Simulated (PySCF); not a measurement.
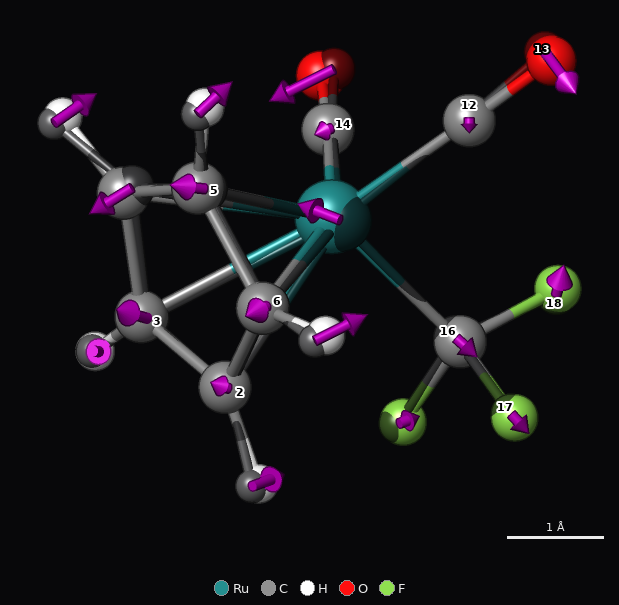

A relaxation of C8H5F3O2Ru. The starting structure is drawn faded, the final one solid; purple arrows show the displacements, magnified 5 times. The two geometries are superimposed by the best rigid fit.

A ball-and-stick model, seen from a free direction.

The start comes from GFN2-xTB. Its atoms were then displaced at random by about 0.03 Å.

The calculation used PBE0-D3(BJ)/def2-SVP geometry optimisation, gas phase in PySCF. 

Question: Describe the change and its energy.

Answer: After 13 geometry steps the energy has fallen by 1.696 eV. The largest move after the best rigid fit is that of an O atom, 0.17 Å. Largest moves by element: O 0.17 Å, H 0.13 Å, C 0.12 Å, Ru 0.11 Å, F 0.08 Å. Among the contacts that change: C–C 1.561 → 1.438 Å, C–Ru 1.947 → 2.058 Å, C–H 0.984 → 1.088 Å, C–Ru 2.151 → 2.254 Å. Bond angles that change, for instance: Ru–C–H 136.9° → 123.5°, Ru–C–H 134.7° → 123.3°, C–C–H 116.5° → 125.9°. Cost: 3.2 min on 2 threads of AMD EPYC 9R45 96-Core Processor (shared host).
